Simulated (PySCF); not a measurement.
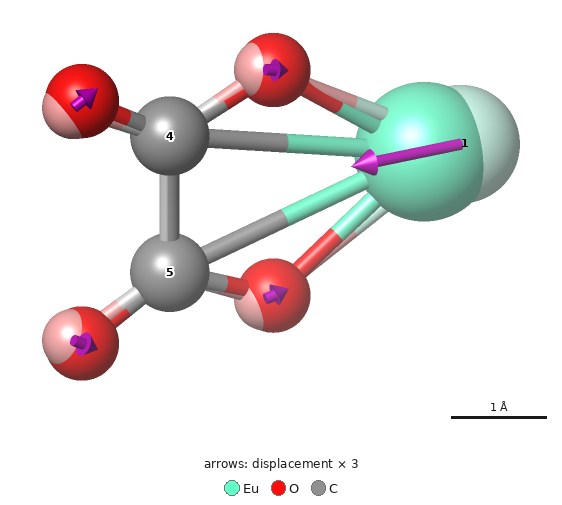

A relaxation of EuC$_{2}$O$_{4}$. The starting structure is drawn faded, the final one solid; purple arrows show the displacements, 3 times their true length. The two geometries are superimposed by the best rigid fit.

A ball-and-stick model, seen at a tilt.

The calculation used RKS PBE0, Eu lcecp-0-SVP with ECP53, O def2-SVP, C def2-SVP; non-relativistic Hamiltonian with scalar-relativistic core potentials; density fitting in PySCF 2.14.0.

Input file:
```
mol = gto.M(atom='''
Eu     0.00000     0.00000    -1.24834
O      1.33000    -0.00000     1.03796
O     -1.33000     0.00000     1.03796
C      0.78000    -0.00000     2.18796
C     -0.78000     0.00000     2.18796
O      1.35000    -0.00000     3.28796
O     -1.35000     0.00000     3.28796''',
    basis={'Eu': 'lcecp-0-SVP', 'O': 'def2-SVP', 'C': 'def2-SVP'},
    ecp={'Eu': 'lcecp-0-SVP'},
    charge=0, spin=0)
mf = dft.RKS(mol, xc='PBE0')
mf.grids.atom_grid = (50, 194)  # f atoms: at least (60, 302), unpruned
mf = mf.density_fit()  # Eu AutoAux, O def2-universal-JKFIT, C def2-universal-JKFIT
mf.conv_tol = 1e-08; mf.max_cycle = 55
mf.kernel(dm0)
# quasi-Newton relaxation in Cartesian coordinates to a largest gradient under 0.00045 Eh/bohr, steps kept in the point group
```

Command:
```bash
OMP_NUM_THREADS=2 python run.py
```

> Atoms of which element are displaced furthest, and by how much?

Europium: up to 0.43 Å, against 0.11 Å for oxygen.

> What did the optimiser do to the structure, and how much energy did it gain?

Eu1 moves most after the best rigid fit: 0.43 Å. Largest moves by element: Eu 0.43 Å, O 0.11 Å, C 0.03 Å. Some distances before and after: Eu1–O2 2.645 → 2.199 Å, Eu1–C4 3.524 → 3.085 Å, O2–C4 1.275 → 1.320 Å, C4–O6 1.239 → 1.200 Å. Among the angles between lasting bonds that change: O2–Eu1–O3 60.4° → 73.0°, Eu1–O3–C5 124.3° → 120.4°, C4–C5–O7 117.4° → 120.8°. The energy falls by 41.4 kcal/mol in 7 geometry steps. Largest force component: 4.6 eV/Å at the start, 0.0061 eV/Å at the end. The run took 38 s on 2 threads of Arm Neoverse V1 (shared host), peak memory 0.89 GiB.
